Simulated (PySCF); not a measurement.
```yaml
atoms:
  - { symbol: C, position_ang: [1.9031, -0.2721, 0.0966] }
  - { symbol: C, position_ang: [0.7357, -0.6370, 1.0022] }
  - { symbol: F, position_ang: [0.9451, -0.0723, 2.2609] }
  - { symbol: Si, position_ang: [-0.9865, -0.0123, 0.3906] }
  - { symbol: C, position_ang: [-0.8964, 1.9107, 0.3141] }
  - { symbol: O, position_ang: [-0.9494, 2.5318, -0.7169] }
  - { symbol: C, position_ang: [-1.2833, -0.6157, -1.4041] }
  - { symbol: F, position_ang: [-1.0581, -1.9762, -1.5007] }
  - { symbol: H, position_ang: [1.9364, 0.8010, -0.0806] }
  - { symbol: H, position_ang: [1.7966, -0.7879, -0.8534] }
  - { symbol: H, position_ang: [2.8413, -0.5747, 0.5576] }
  - { symbol: H, position_ang: [0.7283, -1.7190, 1.1788] }
  - { symbol: H, position_ang: [-2.0272, -0.4322, 1.3310] }
  - { symbol: H, position_ang: [-0.7698, 2.4534, 1.2723] }
  - { symbol: H, position_ang: [-2.3110, -0.4492, -1.7345] }
  - { symbol: H, position_ang: [-0.6125, -0.1395, -2.1251] }
```

Geometry: GFN2-xTB.

The calculation used PySCF, CAM-B3LYP/def2-SVPD, SCF density, gas phase.

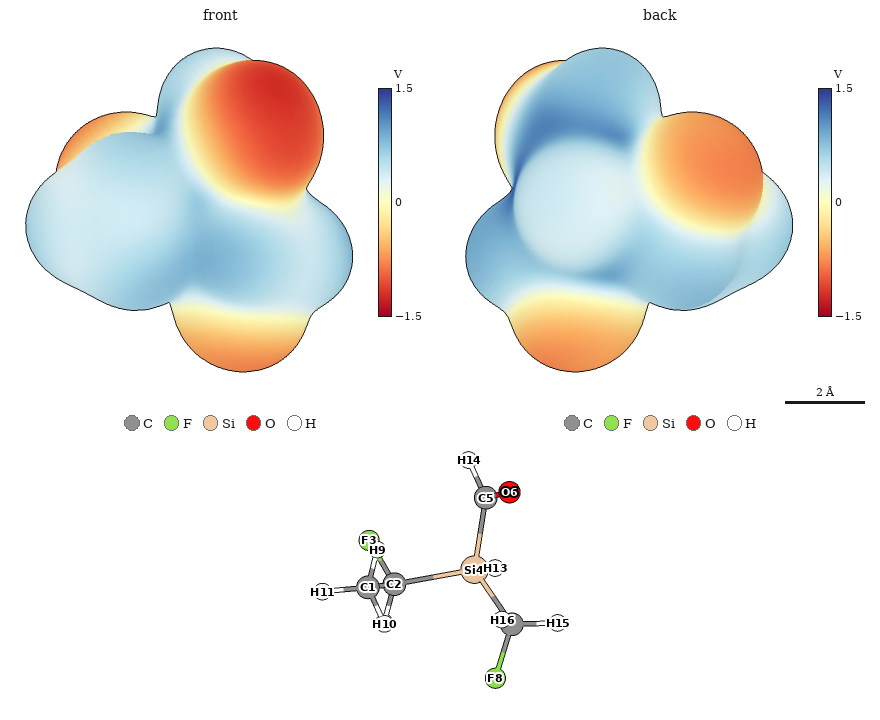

C₄H₈F₂OSi. The molecular electrostatic potential painted on the density surface at 0.001 e/bohr³, seen from the front and from behind; red is negative and blue positive. The bare structure is drawn below in the same view.

Q: Where is the surface potential most negative and most positive?

A: The most negative region (about −1.2 V) lies over O6, the most positive (about +1.2 V) over Si4. O6 is a likely acceptor of a hydrogen bond.

Q: How polar is the molecule by this calculation?

A: Its dipole moment is 0.70 D.

Cost: the TDDFT CAM-B3LYP/def2-SVPD run behind this (16 atoms in its input) took 1.9 min of wall time on one thread of Arm Neoverse N1, with a peak memory of 1.1 GiB. The host was shared with other jobs, which can slow a run.
